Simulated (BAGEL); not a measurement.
# SiNH4F (SMILES N[SiH2]F) at B3LYP/aug-cc-pVDZ (density fitting with qzvpp-jkfit)

What is the energy change on altering one bond length of SiNH4F at B3LYP/aug-cc-pVDZ (density fitting with qzvpp-jkfit)? 

The results are computed with BAGEL 1.2.2.

## Step 1: The system as given

SiNH4F: 7 atoms, total charge 0, spin state singlet. SMILES: `N[SiH2]F`. The coordinates come from a PBE0-D4/def2-TZVP relaxation. This is one conformer, not always the lowest.

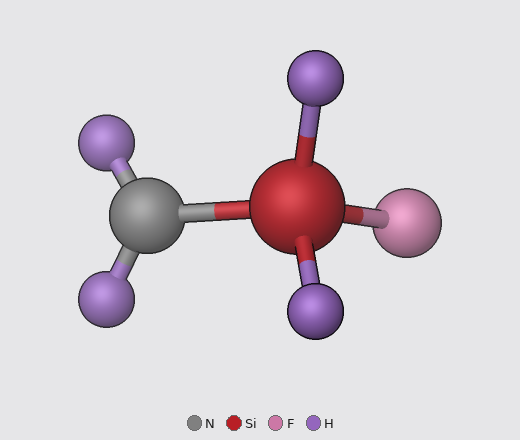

Viewed from a chosen angle; nitrogen grey, silicon red, fluorine pink, hydrogen purple.

## Step 2: A single-point energy at B3LYP/aug-cc-pVDZ (density fitting with qzvpp-jkfit)

dft.json

```json
{ "bagel" : [

{
  "title" : "molecule",
  "basis" : "aug-cc-pvdz.json",
  "df_basis" : "qzvpp-jkfit",
  "angstrom" : true,
  "geometry" : [
    { "atom" : "N", "xyz" : [      -0.761500,       0.339000,      -0.625200 ] },
    { "atom" : "Si", "xyz" : [       0.531100,      -0.115700,       0.373400 ] },
    { "atom" : "F", "xyz" : [       0.515100,      -1.653900,       0.829800 ] },
    { "atom" : "H", "xyz" : [      -0.786600,       0.105100,      -1.603600 ] },
    { "atom" : "H", "xyz" : [      -1.682200,       0.513500,      -0.258400 ] },
    { "atom" : "H", "xyz" : [       0.455900,       0.676200,       1.620700 ] },
    { "atom" : "H", "xyz" : [       1.789400,       0.068000,      -0.382300 ] }
  ]
},

{ "title" : "ks", "xc_func" : "b3lyp" },

{ "title" : "print", "file" : "orbitals.molden", "orbitals" : true }

]}
```

The basis set aug-cc-pVDZ is read from a file made from the Basis Set Exchange's data (not shown).

Command:

```sh
BAGEL_NUM_THREADS=1 BAGEL dft.json > dft.out
```

Log:

```text
* using 1 threads per process

  ===============================================================
  ===============================================================

  *** Geometry ***

  { "atom" : "N", "xyz" : [     -1.439026,      0.640617,     -1.181457 ] },
  { "atom" : "Si", "xyz" : [      1.003634,     -0.218641,      0.705624 ] },
  { "atom" : "F", "xyz" : [      0.973398,     -3.125418,      1.568095 ] },
  { "atom" : "H", "xyz" : [     -1.486459,      0.198610,     -3.030365 ] },
  { "atom" : "H", "xyz" : [     -3.178897,      0.970374,     -0.488305 ] },
  { "atom" : "H", "xyz" : [      0.861526,      1.277833,      3.062679 ] },
  { "atom" : "H", "xyz" : [      3.381476,      0.128501,     -0.722442 ] },

  Number of auxiliary basis functions:      354

  Since a DF basis is specified, we compute 2- and 3-index integrals:
    o Being stored without compression. Storage requirement is 0.034 GB

  Number of basis functions:      109
  Number of electrons      :       34

    * METHOD: MOLECULE                             0.15

  *** Kohn-Sham DFT ***

    * Removing 11425 points whose weight is below 1.00e-10
    * Grid points: 92917

  === Nuclear Repulsion ===
   118.5879466640

       - DIIS with orbital gradients will be used.

  === KS iteration (b3lyp / aug-cc-pvdz.json) ===
      0       -425.71878599          0.07850741           0.32
      1       -406.29613745          0.15954139           0.32
      2       -379.15804949          0.24732623           0.32
      3       -434.37117380          0.11006585           0.32
      4       -444.74278660          0.04756828           0.32
      5       -445.45336012          0.05090691           0.32
      6       -446.58813222          0.00667067           0.33
      7       -446.61248788          0.00197247           0.33
      8       -446.61479049          0.00091072           0.33
      9       -446.61540417          0.00007469           0.33
     10       -446.61540610          0.00004408           0.33
     11       -446.61540700          0.00000285           0.33
     12       -446.61540701          0.00000131           0.34
     13       -446.61540701          0.00000058           0.33
     14       -446.61540701          0.00000012           0.34
     15       -446.61540701          0.00000013           0.34
     16       -446.61540701          0.00000001           0.34
     17       -446.61540701          0.00000000           0.33
    * SCF iteration converged.

    * Permanent dipole moment:
           (    0.435132,    -0.445258,     0.424991) a.u.

    * METHOD: KS                                   6.45

    * METHOD: PRINT                                0.03

  ===============================================================
```

Run time: 6.9 s. Hardware: 1 thread of Arm Neoverse V1, shared host; peak memory 0.46 GiB.

## Step 3: The distorted shape, same level

dft.json

```json
{ "bagel" : [

{
  "title" : "molecule",
  "basis" : "aug-cc-pvdz.json",
  "df_basis" : "qzvpp-jkfit",
  "angstrom" : true,
  "geometry" : [
    { "atom" : "N", "xyz" : [   -0.485305,    0.286653,   -0.735234 ] },
    { "atom" : "Si", "xyz" : [    0.807295,   -0.168047,    0.263366 ] },
    { "atom" : "F", "xyz" : [    0.791295,   -1.706247,    0.719766 ] },
    { "atom" : "H", "xyz" : [   -0.510405,    0.052753,   -1.713634 ] },
    { "atom" : "H", "xyz" : [   -1.682200,    0.513500,   -0.258400 ] },
    { "atom" : "H", "xyz" : [    0.732095,    0.623853,    1.510666 ] },
    { "atom" : "H", "xyz" : [    2.065595,    0.015653,   -0.492334 ] }
  ]
},
{
  "title" : "ks",
  "xc_func" : "b3lyp"
},
{
  "title" : "print",
  "file" : "orbitals.molden",
  "orbitals" : true
}

]}
```

The basis set aug-cc-pVDZ is read from a file made from the Basis Set Exchange's data (not shown).

Command:

```sh
BAGEL_NUM_THREADS=1 BAGEL dft.json > dft.out
```

Log:

```text
* using 1 threads per process

  ===============================================================
  ===============================================================

  *** Geometry ***

  { "atom" : "N", "xyz" : [     -0.917094,      0.541696,     -1.389391 ] },
  { "atom" : "Si", "xyz" : [      1.525566,     -0.317563,      0.497690 ] },
  { "atom" : "F", "xyz" : [      1.495331,     -3.224340,      1.360161 ] },
  { "atom" : "H", "xyz" : [     -0.964526,      0.099689,     -3.238299 ] },
  { "atom" : "H", "xyz" : [     -3.178897,      0.970374,     -0.488305 ] },
  { "atom" : "H", "xyz" : [      1.383459,      1.178911,      2.854745 ] },
  { "atom" : "H", "xyz" : [      3.903409,      0.029580,     -0.930376 ] },

  Number of auxiliary basis functions:      354

  Since a DF basis is specified, we compute 2- and 3-index integrals:
    o Being stored without compression. Storage requirement is 0.034 GB

  Number of basis functions:      109
  Number of electrons      :       34

    * METHOD: MOLECULE                             0.15

  *** Kohn-Sham DFT ***

    * Removing 11044 points whose weight is below 1.00e-10
    * Grid points: 93298

  === Nuclear Repulsion ===
   117.3037526853

       - DIIS with orbital gradients will be used.

  === KS iteration (b3lyp / aug-cc-pvdz.json) ===
      0       -425.88864793          0.07744950           0.32
      1       -405.46105965          0.15306089           0.33
      2       -380.21736861          0.24791723           0.33
      3       -432.39566085          0.10425499           0.33
      4       -443.92112516          0.05164520           0.33
      5       -445.26933052          0.05228204           0.33
      6       -446.53668312          0.00745640           0.33
      7       -446.57162905          0.00184405           0.33
      8       -446.57244104          0.00151473           0.34
      9       -446.57381666          0.00033575           0.33
     10       -446.57388111          0.00005461           0.33
     11       -446.57388302          0.00001053           0.33
     12       -446.57388306          0.00000155           0.34
     13       -446.57388306          0.00000037           0.33
     14       -446.57388306          0.00000007           0.33
     15       -446.57388306          0.00000008           0.34
     16       -446.57388306          0.00000001           0.34
     17       -446.57388306          0.00000001           0.34
    * SCF iteration converged.

    * Permanent dipole moment:
           (    0.483139,    -0.462237,     0.399560) a.u.

    * METHOD: KS                                   6.53

    * METHOD: PRINT                                0.03

  ===============================================================
```

Wall time 6.9 s (1 thread of Arm Neoverse V1, shared host); peak memory 0.46 GiB.

## Step 4: Outcome

At B3LYP/aug-cc-pVDZ (density fitting with qzvpp-jkfit):

| quantity | value |
| --- | --- |
| first shape: total energy | -446.61541 Eh |
| first shape: dipole moment | 1.92 D |
| first shape: HOMO energy | -7.90 eV |
| first shape: LUMO energy | -0.54 eV |
| first shape: HOMO–LUMO gap | 7.36 eV |
| distorted shape: total energy | -446.57388 Eh |
| distorted shape: dipole moment | 1.98 D |
| distorted shape: HOMO energy | -7.77 eV |
| distorted shape: LUMO energy | -1.20 eV |
| distorted shape: HOMO–LUMO gap | 6.57 eV |
| energy change with the N1–H5 bond stretched from 1.006 to 1.308 Å | 1.130 eV |

With the N1–H5 bond stretched from 1.006 to 1.308 Å the energy rises by 1.13 eV (109 kJ/mol). The first shape isn't relaxed at this level, so the change isn't measured from a minimum.
